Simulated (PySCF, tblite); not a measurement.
# C₁₈H₄₀Ge₁₈: electronic excitations, NMR shifts, part 2 of 2

tblite 0.8.0 and PySCF 2.14.0. Atoms count from 0. The steps go on from the part before.

### Step 4. NMR shifts: GIAO KT2/pcSseg-1

What the job is given:

```
{"job": {"kind": "nmr", "basis": "pcSseg-1", "pop": false, "xc": "KT2"}, "charge": 0, "multiplicity": 1}
C     -0.765304     0.774044    -3.051956
C     -2.373640    -0.164313    -0.429566
Ge    -2.375742    -0.160433    -2.408098
C     -2.346665    -2.006862    -3.104134
C     -0.753661    -2.921404    -0.415816
Ge    -0.754174    -2.933898    -2.394973
C     -0.768602     0.784680     2.249082
Ge    -0.771899     0.786331     0.255034
Ge    -2.329277    -0.160002     2.962270
C     -2.336906    -1.999762     2.279202
Ge    -2.343464    -2.000338     0.291090
Ge    -0.742991    -2.950082     2.935057
C     -0.739210    -4.796663     2.234961
Ge    -0.779676    -4.762598     0.260856
C     -0.754506     2.646526    -0.422255
Ge    -0.757502     2.635798    -2.400179
C     -2.356974     3.590241     2.232433
Ge    -2.337321     3.590109     0.255373
Ge    -0.775529     2.632854     2.924584
C      2.455692     0.812542    -3.100064
C      0.855061    -0.140247    -0.415733
Ge     0.867610    -0.150379    -2.405653
C      0.874148    -2.030665    -3.040533
C      2.474041    -2.929771    -0.392444
Ge     2.453903    -2.971600    -2.360096
C      2.447136     0.789320     2.263950
Ge     2.448025     0.801438     0.277450
Ge     0.833946    -0.137877     2.921969
C      0.840261    -1.995809     2.267551
Ge     0.858572    -2.000920     0.274093
C      0.839049     3.557020    -3.105343
C      2.449160     2.642757    -0.436561
Ge     2.454527     2.659102    -2.418848
C      0.855032     3.537330     2.275458
Ge     0.849890     3.549446     0.286268
Ge     2.434014     2.613199     2.981428
H     -0.758107     0.775142    -4.142234
H     -3.266443     0.340046    -0.062660
H     -3.617843     0.583125    -2.897791
H     -2.303061    -1.988775    -4.191219
H     -3.249687    -2.536627    -2.809946
H     -0.741304    -4.390792    -2.869600
H     -3.618323     0.541215     2.566191
H     -2.268674    -0.141987     4.474146
H     -3.234585    -2.505494     2.632374
H     -3.597087    -2.746581    -0.179195
H     -0.725059    -2.936832     4.461386
H     -1.608704    -5.331376     2.611389
H      0.146411    -5.321957     2.585856
H     -2.027128    -5.438597    -0.262779
H      0.387519    -5.528555    -0.324485
H     -2.034423     3.326813    -2.887298
H     -2.338438     4.614856     2.598066
H     -3.265763     3.121598     2.603650
H     -2.310215     5.002489    -0.284208
H     -3.586358     2.942565    -0.305342
H     -0.777294     2.583045     4.450603
H      2.409539     0.820854    -4.187636
H      3.366696     0.296554    -2.803719
H      0.881559    -2.030686    -4.129676
H      3.361529    -2.415799    -0.029981
H      2.487464    -3.944123     0.001395
H      3.715033    -2.347796    -2.914654
H      2.427795    -4.399638    -2.852583
H      3.331909     0.260577     2.614742
H      3.707367     0.074362    -0.210379
H      0.792397    -0.117260     4.449005
H      1.743226    -2.492199     2.621842
H      0.826974     4.601798    -2.802460
H      0.830465     3.518929    -4.193088
H      3.336117     3.152767    -0.063162
H      3.704485     3.393829    -2.903337
H      0.849294     4.568130     2.627469
H      0.822709     5.007686    -0.183211
H      3.708948     3.344339     2.598958
H      2.390583     2.573603     4.492870
```

With the program's defaults for keys left out, this is: GIAO KT2/pcSseg-1 NMR shielding, non-relativistic, gas phase.

The program printed:

```text
start: PBE on a coarse grid of 287559 points
cycle   1  E = -38083.9260649985  dE = -6.027e+00  |g| = 4.780e+00  |ddm| = 1.116e+01
cycle   2  E = -38080.4562996193  dE =  3.470e+00  |g| = 6.441e+00  |ddm| = 8.008e+00
cycle   3  E = -38085.4886867609  dE = -5.032e+00  |g| = 1.209e+00  |ddm| = 6.520e+00
cycle   4  E = -38085.8087127454  dE = -3.200e-01  |g| = 6.003e-01  |ddm| = 2.499e+00
cycle   5  E = -38085.8841464274  dE = -7.543e-02  |g| = 2.287e-01  |ddm| = 1.192e+00
cycle   6  E = -38085.8976751069  dE = -1.353e-02  |g| = 5.585e-02  |ddm| = 3.866e-01
cycle   7  E = -38085.8983649485  dE = -6.898e-04  |g| = 2.090e-02  |ddm| = 9.528e-02
cycle   8  E = -38085.8984611945  dE = -9.625e-05  |g| = 6.681e-03  |ddm| = 3.169e-02
final grid: 562886 points
cycle   9  E = -38259.3130649301  dE = -1.657e-02  |g| = 1.860e+00  |ddm| = 2.013e+00
cycle  10  E = -38259.1045791240  dE =  2.085e-01  |g| = 2.422e+00  |ddm| = 2.465e+00
cycle  11  E = -38259.5210691514  dE = -4.165e-01  |g| = 1.769e-01  |ddm| = 1.547e+00
cycle  12  E = -38259.5262016699  dE = -5.133e-03  |g| = 1.012e-01  |ddm| = 4.201e-01
cycle  13  E = -38259.5286285728  dE = -2.427e-03  |g| = 3.899e-02  |ddm| = 2.100e-01
cycle  14  E = -38259.5290305691  dE = -4.020e-04  |g| = 4.876e-03  |ddm| = 5.483e-02
cycle  15  E = -38259.5290236756  dE =  6.894e-06  |g| = 1.966e-03  |ddm| = 1.028e-02
cycle  16  E = -38259.5290439274  dE = -2.025e-05  |g| = 7.136e-04  |ddm| = 3.559e-03
cycle  17  E = -38259.5290292833  dE =  1.464e-05  |g| = 2.540e-04  |ddm| = 1.360e-03
cycle  18  E = -38259.5290306885  dE = -1.405e-06  |g| = 1.022e-04  |ddm| = 4.841e-04
cycle  19  E = -38259.5290273541  dE =  3.334e-06  |g| = 3.430e-05  |ddm| = 2.075e-04
converged SCF energy = -38259.5290273541

GIAO shielding tensors (ppm)
atom      isotropic    diamagn.    paramagn.     s11        s22        s33       span
  0 C      175.042     264.898     -89.856    171.468    175.010    178.648      7.181
  1 C      179.276     257.938     -78.662    173.091    175.571    189.165     16.075
  2 Ge    1369.633    2759.076   -1389.442   1306.112   1378.720   1424.068    117.955
  3 C      181.855     261.053     -79.198    176.958    181.814    186.795      9.837
  4 C      189.163     262.984     -73.820    180.873    186.426    200.192     19.319
  5 Ge    1350.929    2756.498   -1405.569   1306.951   1368.511   1377.323     70.372
  6 C      178.700     259.658     -80.957    169.431    179.316    187.353     17.922
  7 Ge    1316.644    2753.014   -1436.369   1269.344   1338.376   1342.213     72.869
  8 Ge    1459.804    2758.712   -1298.907   1383.558   1431.490   1564.365    180.807
  9 C      185.904     262.268     -76.364    174.951    184.210    198.551     23.600
 10 Ge    1370.316    2757.919   -1387.603   1307.092   1362.367   1441.489    134.397
 11 Ge    1377.693    2760.303   -1382.610   1289.487   1411.993   1431.599    142.111
 12 C      183.775     257.948     -74.174    177.267    179.865    194.192     16.925
 13 Ge    1450.565    2758.278   -1307.713   1325.598   1437.201   1588.897    263.298
 14 C      185.652     262.382     -76.731    176.429    186.378    194.148     17.720
 15 Ge    1355.423    2758.140   -1402.716   1310.235   1371.350   1384.684     74.449
 16 C      185.641     257.451     -71.810    176.304    188.683    191.935     15.631
 17 Ge    1457.584    2759.514   -1301.930   1331.408   1445.512   1595.833    264.425
 18 Ge    1375.283    2758.285   -1383.002   1283.644   1418.180   1424.025    140.381
 19 C      178.876     260.529     -81.653    173.814    178.405    184.410     10.596
 20 C      171.409     259.434     -88.026    161.654    173.139    179.433     17.779
 21 Ge    1292.263    2757.170   -1464.907   1253.001   1303.007   1320.781     67.780
 22 C      178.827     265.395     -86.568    170.312    179.802    186.367     16.055
 23 C      185.729     258.184     -72.456    169.617    188.793    198.775     29.158
 24 Ge    1475.569    2758.149   -1282.580   1375.464   1468.990   1582.253    206.788
 25 C      181.517     257.063     -75.546    175.417    178.799    190.334     14.917
 26 Ge    1387.217    2758.663   -1371.446   1312.628   1411.716   1437.306    124.678
 27 Ge    1362.999    2757.130   -1394.130   1279.646   1395.287   1414.066    134.420
 28 C      171.601     258.633     -87.032    165.331    171.969    177.503     12.172
 29 Ge    1323.400    2757.200   -1433.800   1276.825   1334.946   1358.430     81.606
 30 C      183.288     262.330     -79.042    176.730    184.985    188.150     11.420
 31 C      183.649     262.250     -78.600    171.526    179.782    199.640     28.115
 32 Ge    1370.402    2757.868   -1387.466   1302.292   1394.076   1414.837    112.545
 33 C      184.452     263.319     -78.867    176.553    180.317    196.487     19.933
 34 Ge    1371.531    2757.501   -1385.970   1310.105   1369.055   1435.432    125.326
 35 Ge    1462.467    2757.744   -1295.276   1393.774   1440.059   1553.569    159.795
 36 H       31.787      35.450      -3.663     26.039     28.889     40.431     14.392
 37 H       30.171      35.786      -5.616     26.151     26.899     37.461     11.310
 38 H       26.105      31.674      -5.569     18.100     20.695     39.521     21.422
 39 H       31.472      31.486      -0.014     25.621     27.099     41.697     16.075
 40 H       30.680      32.749      -2.068     24.949     27.276     39.817     14.868
 41 H       26.273      32.008      -5.735     18.710     20.979     39.131     20.421
 42 H       26.637      32.132      -5.495     19.825     22.878     37.207     17.382
 43 H       27.296      32.432      -5.136     19.911     22.024     39.951     20.040
 44 H       31.365      33.537      -2.172     24.506     26.579     43.011     18.505
 45 H       25.913      34.267      -8.354     18.449     20.749     38.540     20.092
 46 H       26.505      31.145      -4.640     18.052     21.798     39.665     21.613
 47 H       31.138      28.270       2.867     24.330     26.892     42.191     17.862
 48 H       31.158      29.730       1.428     25.286     26.932     41.258     15.973
 49 H       27.319      30.844      -3.525     19.357     22.555     40.045     20.687
 50 H       27.022      30.990      -3.967     18.585     24.365     38.117     19.532
 51 H       26.395      32.053      -5.658     19.246     21.203     38.735     19.488
 52 H       31.222      28.687       2.535     24.194     26.886     42.585     18.391
 53 H       30.689      31.773      -1.085     24.686     27.992     39.388     14.702
 54 H       27.360      32.043      -4.684     19.084     22.400     40.594     21.510
 55 H       26.972      31.186      -4.214     19.344     24.657     36.917     17.573
 56 H       26.683      32.239      -5.556     20.035     20.917     39.096     19.062
 57 H       31.626      31.892      -0.266     25.093     28.914     40.871     15.777
 58 H       30.107      34.682      -4.576     24.387     28.984     36.949     12.562
 59 H       31.957      34.303      -2.346     26.802     27.812     41.258     14.456
 60 H       30.572      34.731      -4.158     24.733     29.525     37.459     12.726
 61 H       30.860      32.672      -1.812     24.536     28.697     39.345     14.809
 62 H       26.857      29.586      -2.729     18.814     22.727     39.031     20.217
 63 H       27.183      30.142      -2.958     19.866     20.777     40.907     21.041
 64 H       31.302      33.462      -2.159     24.885     27.684     41.339     16.454
 65 H       25.704      34.641      -8.937     19.368     21.365     36.378     17.010
 66 H       26.577      34.119      -7.542     19.010     22.090     38.631     19.621
 67 H       31.443      35.107      -3.664     27.033     27.881     39.415     12.382
 68 H       30.717      32.607      -1.890     24.641     27.558     39.953     15.311
 69 H       31.547      31.375       0.172     25.959     26.658     42.025     16.067
 70 H       30.707      34.585      -3.878     22.574     28.697     40.849     18.274
 71 H       25.988      29.293      -3.305     18.209     18.807     40.947     22.738
 72 H       31.350      33.051      -1.700     24.759     26.264     43.029     18.269
 73 H       25.948      34.089      -8.142     18.189     20.938     38.717     20.528
 74 H       26.657      29.893      -3.235     18.678     21.434     39.860     21.182
 75 H       27.152      29.908      -2.756     19.686     21.488     40.282     20.596
```

It took 1.9 min on 8 threads of Arm Neoverse V1, shared host; peak memory 5.9 GiB.

Shifts follow as δ = σ(reference) − σ, with reference shieldings (ppm) from runs at the same level and on the same kind of geometry: ¹H TMS 31.62, ¹³C TMS 185.6. The references are single molecules in the gas phase.

```csv
atoms,environment,σ (ppm),δ (ppm)
C20,carbon bonded to 4 Ge,171.4,14.2
C28,"carbon bonded to 3 Ge, H",171.6,14.0
C0,"carbon bonded to 3 Ge, H",175.0,10.6
C6,carbon bonded to 4 Ge,178.7,6.9
C22,"carbon bonded to 3 Ge, H",178.8,6.8
C19,"carbon bonded to 2 Ge, 2 H",178.9,6.7
C1,"carbon bonded to 3 Ge, H",179.3,6.3
C25,"carbon bonded to 3 Ge, H",181.5,4.1
C3,"carbon bonded to 2 Ge, 2 H",181.9,3.7
C30,"carbon bonded to 2 Ge, 2 H",183.3,2.3
C31,"carbon bonded to 3 Ge, H",183.6,1.9
C12,"carbon bonded to 2 Ge, 2 H",183.8,1.8
C33,"carbon bonded to 3 Ge, H",184.5,1.1
C16,"carbon bonded to 2 Ge, 2 H",185.6,0.0
C14,carbon bonded to 4 Ge,185.7,-0.1
C23,"carbon bonded to 2 Ge, 2 H",185.7,-0.1
C9,"carbon bonded to 3 Ge, H",185.9,-0.3
C4,carbon bonded to 4 Ge,189.2,-3.6
H65,hydrogen on a germanium bonded to 3 C,25.70,5.92
H45,hydrogen on a germanium bonded to 3 C,25.91,5.71
H73,hydrogen on a germanium bonded to 3 C,25.95,5.68
H71,hydrogen on a germanium bonded to 3 C,25.99,5.64
H38,hydrogen on a germanium bonded to 3 C,26.11,5.52
H41,hydrogen on a germanium bonded to 3 C,26.27,5.35
H51,hydrogen on a germanium bonded to 3 C,26.39,5.23
H46,hydrogen on a germanium bonded to 3 C,26.50,5.12
H66,hydrogen on a germanium bonded to 3 C,26.58,5.05
H42,hydrogen on a germanium bonded to 2 C,26.64,4.99
H74,hydrogen on a germanium bonded to 2 C,26.66,4.97
H56,hydrogen on a germanium bonded to 3 C,26.68,4.94
H62,hydrogen on a germanium bonded to 2 C,26.86,4.77
H55,hydrogen on a germanium bonded to 2 C,26.97,4.65
H50,hydrogen on a germanium bonded to 2 C,27.02,4.60
H75,hydrogen on a germanium bonded to 2 C,27.15,4.47
H63,hydrogen on a germanium bonded to 2 C,27.18,4.44
H43,hydrogen on a germanium bonded to 2 C,27.30,4.33
H49,hydrogen on a germanium bonded to 2 C,27.32,4.30
H54,hydrogen on a germanium bonded to 2 C,27.36,4.26
H58,hydrogen on a carbon bonded to 2 Ge,30.11,1.52
H37,hydrogen on a carbon bonded to 3 Ge,30.17,1.45
```

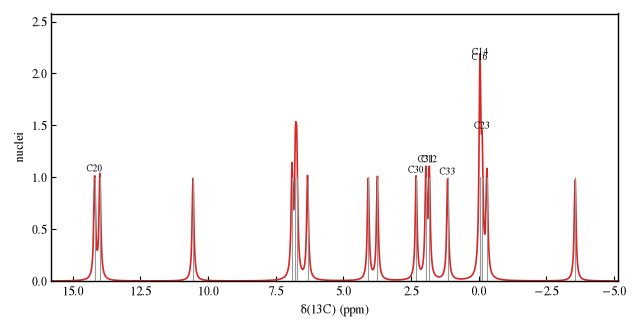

¹³C lines at the computed shifts, without couplings. Lines are broadened to a width of 0.08 ppm (Lorentzian).

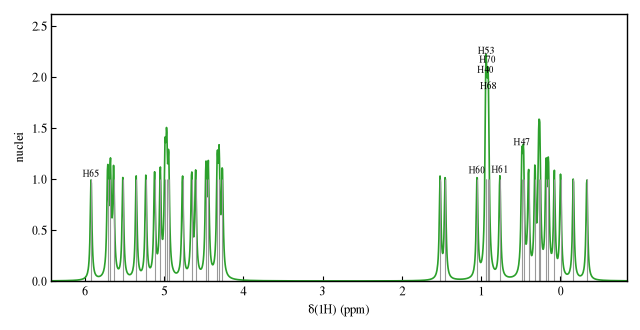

¹H lines at the computed shifts, without couplings. Lines are broadened to a width of 0.03 ppm (Lorentzian).

Ring of atoms C0, C1, Ge2, Ge7, C14, Ge15: NICS(0) -1.7, NICS(1) -1.8, NICS(1)zz 1.8 ppm (means of both faces).

Ring of atoms C0, C1, Ge2, Ge7, C20, Ge21: NICS(0) -1.5, NICS(1) -1.3, NICS(1)zz -2.5 ppm (means of both faces).

Ring of atoms C0, Ge2, C3, Ge5, Ge21, C22: NICS(0) -0.8, NICS(1) -0.8, NICS(1)zz 4.2 ppm (means of both faces).

### Step 5. What came out

This closing draws on all 2 parts.

| quantity | value |
| --- | --- |
| lowest singlet (PBE/def2-SVP) | 4.99 eV (249 nm), f = 0.001 |
| brightest single state of those computed | state 8, 5.24 eV, f = 0.002 |
| lowest triplet | 4.93 eV |
| ¹³C shifts against TMS (KT2/pcSseg-1) | 14.2, 14.0, 10.6, 6.9, 6.8, 6.7, 6.3, 4.1, 3.7, 2.3, 1.9, 1.8, 1.1, 0.0 ppm and more |
| ¹H shifts against TMS (KT2/pcSseg-1) | 5.92, 5.71, 5.68, 5.64, 5.52, 5.35, 5.23, 5.12, 5.05, 4.99, 4.97, 4.94, 4.77, 4.65 ppm and more |
| shieldings of Ge (KT2/pcSseg-1) | Ge21 1292.3, Ge7 1316.6, Ge29 1323.4, Ge5 1350.9, Ge15 1355.4, Ge27 1363.0, Ge2 1369.6, Ge10 1370.3 ppm and more |

What this shows: The first singlet state (HOMO→LUMO 0.99) lies at 4.99 eV and is dark; of the 8 states computed, the strongest absorption comes from states 7 to 8 together at 5.24 eV (the last computed, so partners may be missing). The lowest triplet lies 0.06 eV below the lowest singlet (triplets in Tamm-Dancoff, singlets in full TDDFT).
